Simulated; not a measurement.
# 2H-MoSSe bilayer, 2H (AA'): electron bands

2H-MoSSe bilayer, 2H (AA'); a = 3.214 Å in the plane. The plot shows bands computed with PBE (a plane-wave cutoff of 420 eV and 18 × 18 × 1 k-points). Zero is the top of the valence band.

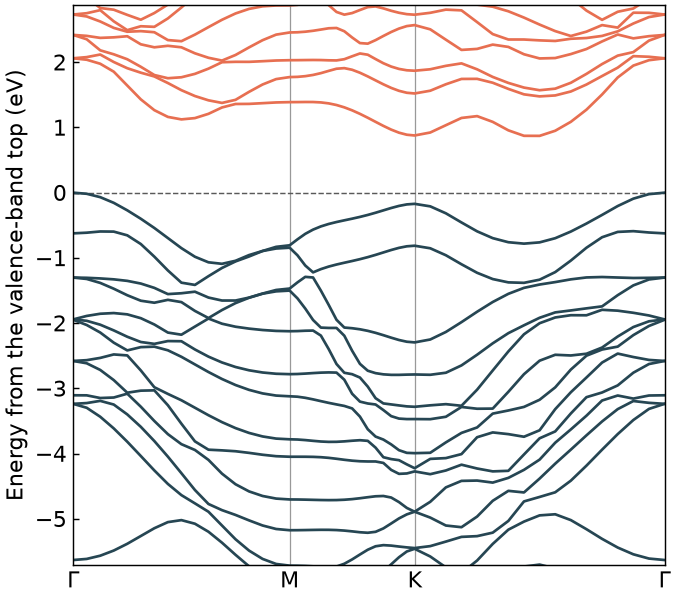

Along this path the valence-band top lies at Γ and the conduction-band bottom between K and Γ (about 50 % of the way from K). That makes an indirect gap of 0.87 eV. Vertical transitions start at 1.05 eV, at K. Another minimum, at K, lies only 6 meV higher. Gaps from PBE tend to fall short of measured ones, often by a third or more. Spin–orbit coupling isn't included.

Run time: 73 s on 2 threads of AMD EPYC (Zen 3), shared host (SCF, bands and DOS, PBE-D3(BJ), MoSeS, 6 atoms, k-mesh 18×18×1, cutoff 420 eV).
